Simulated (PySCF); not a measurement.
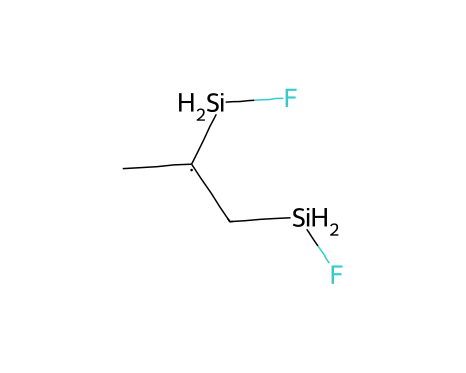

Charge 0, doublet. The computed structure is the end point of a GFN2-xTB optimisation. No frequency run is at hand to confirm it as a minimum. Method: UKS B3LYP, pcH-1 on C F H Si, non-relativistic (PySCF 2.14.0).

Give the ⟨S²⟩ of the determinant at this level.

0.754.

Estimate the isotropic g value.

2.00261.

The geometry is semi-empirical. Around Si such bond lengths and angles can be off by a tenth of an ångström or more and by several degrees, and values that hang on the shape move with them.

Run time: the PySCF run behind this (16 atoms in its input) took 70 s (wall time) on one thread of AMD EPYC 7B13, with a peak memory of 0.96 GiB. The host was shared, so the time is rough.
